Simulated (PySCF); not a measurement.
**Run report: C5H5F3, excited-state calculation**

- system: C5H5F3
- method: TDDFT PBE0/aug-cc-pVDZ, vertical, gas phase, core orbitals frozen in the response (PySCF 2.14.0)

The geometry comes from this level: GFN2-xTB. It belongs to a series of runs on one base structure; here: PBE0/aug-cc-pVDZ; 6 states; guess huckel.

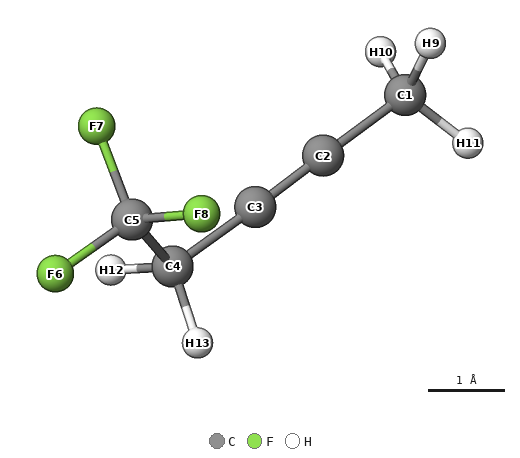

**Figure 1.** The input geometry (ball-and-stick view, seen at a tilt; atoms are numbered from 1 in the order of the input). Bond lengths as drawn: C–C 1.20 to 1.52 Å, C–F 1.34 to 1.35 Å and C–H 1.09 Å.

### Results in brief

- outcome: converged
- total energy: −492.569346 hartree
- HOMO: −7.69 eV
- LUMO: −0.15 eV
- dipole moment: 2.58 D
- mean polarisability: 63.17 a.u.
- lowest singlet excitation: 6.48 eV
- hardware: 1 CPU thread, shared host
- wall time: 83 s
- peak memory: 0.92 GiB

Settings chosen away from the usual ones: PBE0/aug-cc-pVDZ; 6 states; guess huckel.

### Input
```
{"job": {"kind": "uv", "xc": "PBE0", "basis": "aug-cc-pVDZ", "nstates": 6, "ntriplets": 5, "tda": false, "scf": {"guess": "huckel"}}, "charge": 0, "multiplicity": 1}
C      2.578107     0.390748     0.893093
C      1.317618     0.116702     0.245130
C      0.284786    -0.116837    -0.314741
C     -0.996983    -0.384405    -0.941622
C     -2.129846    -0.119798     0.037024
F     -3.328634    -0.364226    -0.523167
F     -2.164072     1.151077     0.459930
F     -2.059991    -0.890125     1.131169
H      2.428581     0.460501     1.969683
H      2.986822     1.332547     0.529125
H      3.286358    -0.409934     0.683769
H     -1.144469     0.263931    -1.809716
H     -1.062666    -1.429694    -1.255997
```

The first line tells a small driver script what to run in PySCF; the rest is the geometry in Å.

Launched with:
```bash
OMP_NUM_THREADS=1 python <driver script> task.json out
```

### Log
```
final grid: 117712 points
cycle   1  E = -488.1796910131  dE =  1.265e+00  |g| = 5.008e+00  |ddm| = 1.983e+01
cycle   2  E = -478.4791970689  dE =  9.700e+00  |g| = 5.928e+00  |ddm| = 1.067e+03
cycle   3  E = -490.8066923042  dE = -1.233e+01  |g| = 2.519e+00  |ddm| = 1.069e+03
cycle   4  E = -492.3580427230  dE = -1.551e+00  |g| = 9.150e-01  |ddm| = 8.211e+00
cycle   5  E = -492.4043735843  dE = -4.633e-02  |g| = 8.096e-01  |ddm| = 3.264e+00
cycle   6  E = -492.5655788811  dE = -1.612e-01  |g| = 1.182e-01  |ddm| = 1.659e+00
cycle   7  E = -492.5686906978  dE = -3.112e-03  |g| = 5.205e-02  |ddm| = 3.791e-01
cycle   8  E = -492.5693143779  dE = -6.237e-04  |g| = 1.293e-02  |ddm| = 1.492e-01
cycle   9  E = -492.5693404244  dE = -2.605e-05  |g| = 5.827e-03  |ddm| = 3.154e-02
cycle  10  E = -492.5693454730  dE = -5.049e-06  |g| = 1.299e-03  |ddm| = 9.881e-03
cycle  11  E = -492.5693458197  dE = -3.466e-07  |g| = 2.089e-04  |ddm| = 3.716e-03
cycle  12  E = -492.5693458278  dE = -8.142e-09  |g| = 5.811e-05  |ddm| = 6.558e-04
cycle  13  E = -492.5693458285  dE = -7.198e-10  |g| = 7.965e-06  |ddm| = 1.673e-04
converged SCF energy = -492.5693458285

Static polarisability (au): isotropic 63.168, principal 49.862 51.664 87.978

Singlet excitations
state   eV       nm        f      main configurations
  1   6.4763    191.4   0.00159   H->L 0.89
  2   6.5733    188.6   0.00461   H-1->L 0.85
  3   6.5769    188.5   0.00165   H->L+3 0.25, H->L+5 0.23, H->L+1 0.13
  4   6.8673    180.5   0.00300   H->L+4 0.27, H-1->L+1 0.23, H-1->L+3 0.17
  5   6.9406    178.6   0.00048   H-1->L+4 0.54, H-1->L+8 0.23, H->L+1 0.14
  6   7.0823    175.1   0.00093   H->L+1 0.66, H->L+3 0.17

Triplet excitations (Tamm-Dancoff, eV): 5.4385 5.9229 5.9584 6.3993 6.4923
```

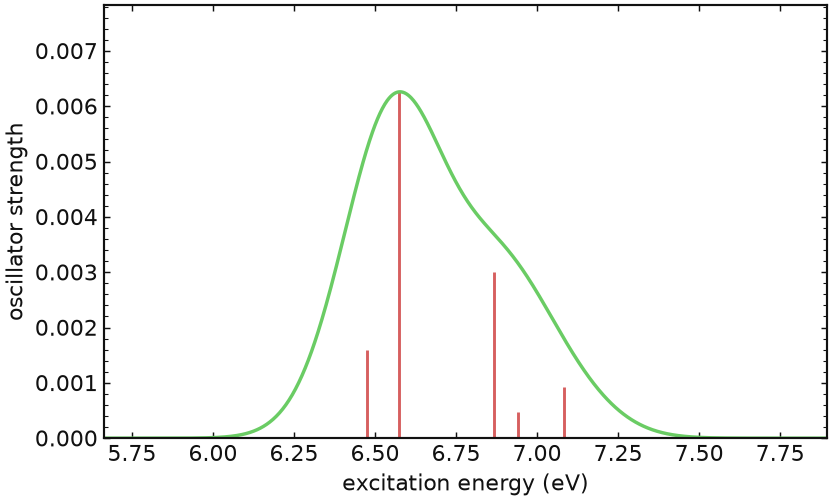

**Figure 2.** Computed excitations as sticks (degenerate states added up, dark ones marked on the axis), with a Gaussian envelope of 0.35 eV full width at half maximum, scaled to the tallest. Of the 6 states the lowest lies at 6.48 eV (f = 0.002); the strongest line is at 6.58 eV, or 189 nm (f = 0.006, summed over 2 states that lie within 0.004 eV).

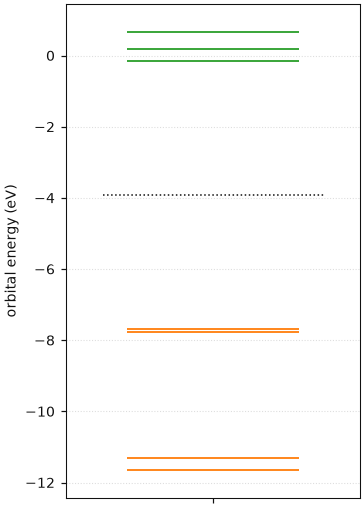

**Figure 3.** Orbital energies near the frontier; the dotted line parts filled from empty levels, and levels within 0.02 eV of each other stand side by side. Highest filled −7.69 eV, lowest empty −0.15 eV, 7.54 eV apart.

Hardware: one thread of Arm Neoverse N1. The machine was shared with other jobs.
